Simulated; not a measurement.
The input:

```
crystal:
  lattice:
    - [0.0, 3.8125026785, 3.8125026785]
    - [3.8125026785, 0.0, 3.8125026785]
    - [3.8125026785, 3.8125026785, 0.0]
  atoms:
    - { symbol: Cm, position: [0.75, 0.75, 0.75], spin: 7.0 }
    - { symbol: Cm, position: [0.5, 0.5, 0.5], spin: 7.0 }
    - { symbol: Pt, position: [0.125, 0.125, 0.125] }
    - { symbol: Pt, position: [0.625, 0.125, 0.125] }
    - { symbol: Pt, position: [0.125, 0.625, 0.125] }
    - { symbol: Pt, position: [0.125, 0.125, 0.625] }
basis:
  ecutwfc: 420
  ecutrho_ratio: 4
kpoints:
  mp_grid: { grid: [6, 6, 6] }
hamiltonian:
  xc: pbe
  hubbard: { sites: [{ species: Cm, l: f, u_eff: 4.0 }] }
scf:
  occupations: { method: gaussian, width: 0.05 }
  lower_state_search: "off"
output:
  forces: true
  stress: true
  eigenvalues: true
  populations: true
  hubbard: { sites: [{ species: Cm, l: f }] }
magnetization:
  spin_polarized: true
checkpoint:
  read: start.run
  write: ck
  compress: false
  write_wavefunctions: false
  write_every: 100000
```

Launched with:
```bash
dft run input.yaml --threads 8 --pin off --max-ram 12288MiB --backend cpu --events-out ev --progress --plain --runs-dir out
```

How will the Cm f shell be filled?

Counting eigenvalues over 0.6 as filled, Cm has 7 filled f states (f⁷), 7 up and 0 down; the eigenvalues sum to 7.1.

The run may have settled in a state above the lowest, so this need not be the ground state. The cell is at 11 GPa in this functional. Spin-orbit coupling is left out, which matters for Cm and Pt.

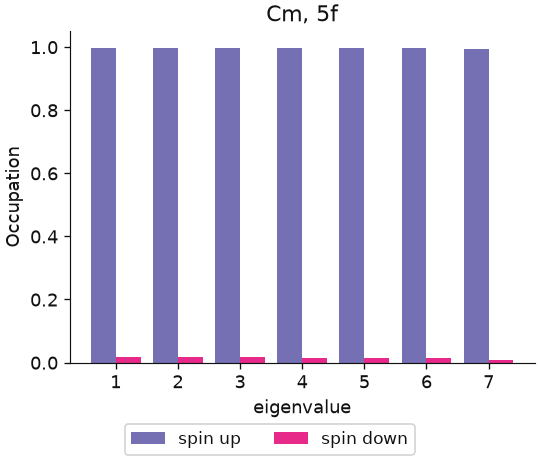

Eigenvalues of the local occupation matrix of the f shell (Löwdin-orthogonalised atomic projectors).

Timing: the PBE+U single point behind this (6 atoms in its input) took 2.5 s on 8 threads of Arm Neoverse V2, with a peak memory of 0.83 GiB. The host was shared with other jobs. The program was a development build.
